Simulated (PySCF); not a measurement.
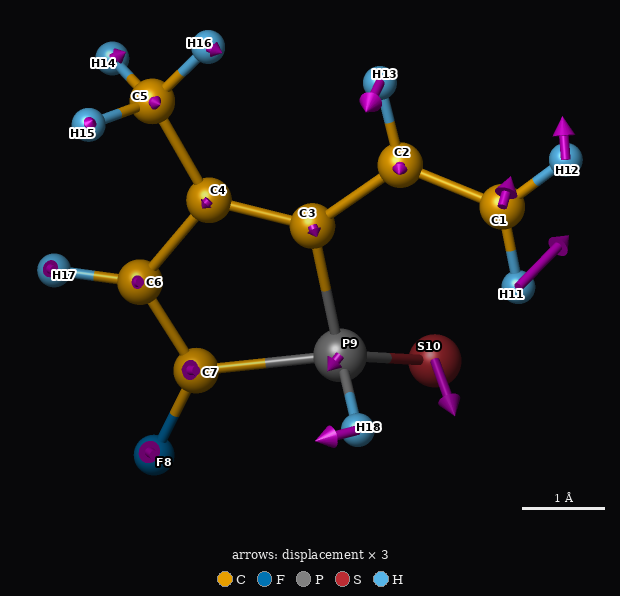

This is a relaxation of C7H8FPS. The starting structure is drawn; purple arrows show the displacements, 3 times their true length. The two geometries are superimposed by the best rigid fit.

The picture is a ball-and-stick view, seen at a tilt.

The start comes from GFN2-xTB. Its atoms were then displaced at random by about 0.01 Å.

Level of theory: PySCF, PBE0-D3(BJ)/def2-SVP geometry optimisation, gas phase. 

Describe the change and its energy.

H11 moves most after the best rigid fit: 0.37 Å. Largest moves by element: H 0.37 Å, S 0.28 Å, C 0.15 Å, F 0.13 Å, P 0.09 Å. Among the contacts that change: C3–C4 1.315 → 1.366 Å, P9–H18 1.388 → 1.428 Å, C1–H11 1.063 → 1.094 Å, C1–C2 1.364 → 1.343 Å. Among the angles between lasting bonds that change: C3–P9–H18 106.5° → 102.9°, C1–C2–H13 121.8° → 118.5°, C1–C2–C3 122.4° → 125.7°. The energy falls by 5.33 kcal/mol in 8 geometry steps. The run took 2.5 min on 1 thread of Intel(R) Xeon(R) Platinum 8488C, on a shared host.
